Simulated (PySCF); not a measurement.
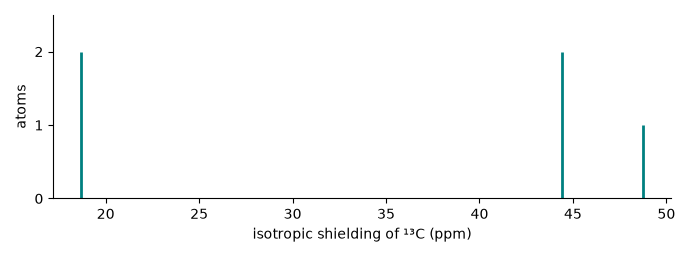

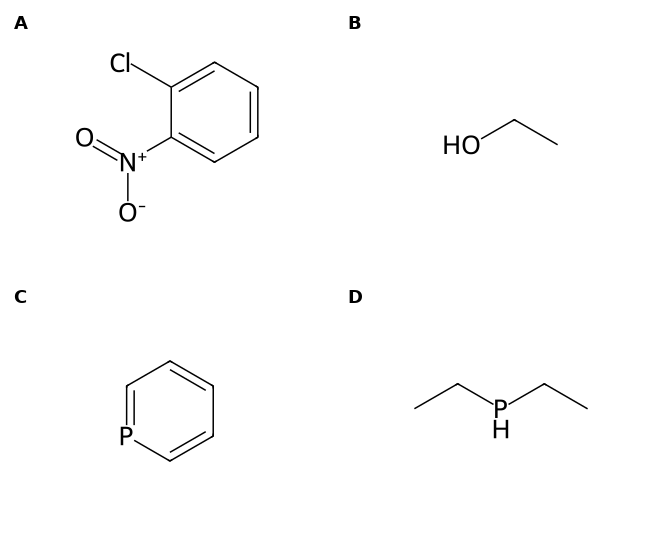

The sticks are computed shieldings of one of the molecules, for one fixed geometry (PBE0-D3(BJ)/def2-SVP) without averaging over rotations. Low shielding means a high chemical shift. Method: GIAO PBE0/pcSseg-1 NMR shielding, non-relativistic, IEF-PCM chloroform (PySCF 2.14.0).

**Match the spectrum to a structure.**

C, `c1ccpcc1`. Its 5 C atoms give lines at 18.7 (2 atoms), 44.4 (2 atoms), 48.7 ppm.

Time and hardware: 4 timed runs behind this (PBE0/pcSseg-1 NMR shielding) needed 3.3 to 18 s of wall time each, on one thread of various AMD EPYC and Intel Xeon processors. Shared hosts.
